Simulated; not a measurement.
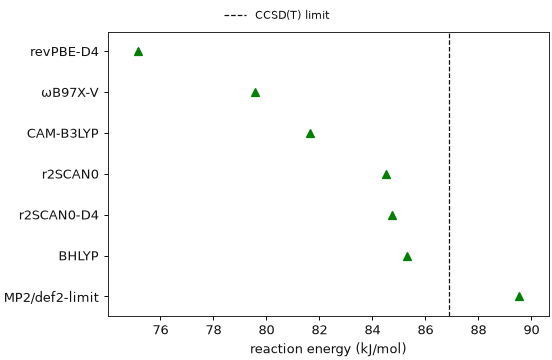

Electronic reaction energy of C₂H₇AlSe (C[CH2][AlH][SeH]) + SiHF₃ (F[SiH](F)F) → SiHSeF₃ (F[Si](F)(F)[SeH]) + C₂H₇Al (C[CH2][AlH2]) (SMILES in brackets) at several levels (functionals in def2-TZVPP unless a basis is named), isolated molecules at PBE0-D4 triple-zeta geometries, minima by their frequencies, no zero-point or thermal terms. The line is frozen-core CCSD(T) at the basis limit (MP2 extrapolated from triple and quadruple zeta, plus CCSD(T) less MP2 in a smaller set). No dispersion term is added to CAM-B3LYP, r2SCAN0 and BHLYP.

Q: What do zero-point energy and temperature add?

A: Zero-point change −7.8 kJ/mol; at 298.15 K and 1 bar the CCSD(T) limit plus thermal terms gives an enthalpy of reaction of 81.0 and a free energy of 75.7 kJ/mol (harmonic PBE0-D4 modes, ideal gas).

Q: Give the values.

A:
```
         level  kJ/mol  less CCSD(T) limit
     revPBE-D4    75.1               −11.7
       ωB97X-V    79.6                −7.3
     CAM-B3LYP    81.6                −5.2
       r2SCAN0    84.5                −2.4
    r2SCAN0-D4    84.7                −2.2
         BHLYP    85.3                −1.6
MP2/def2-limit    89.5                 2.6
 CCSD(T) limit    86.9                 0.0
```

Caveats: no scalar relativity up to krypton; outer-core shells are correlated without core-valence functions, which makes the correlated values less sure; one conformer of each flexible molecule.
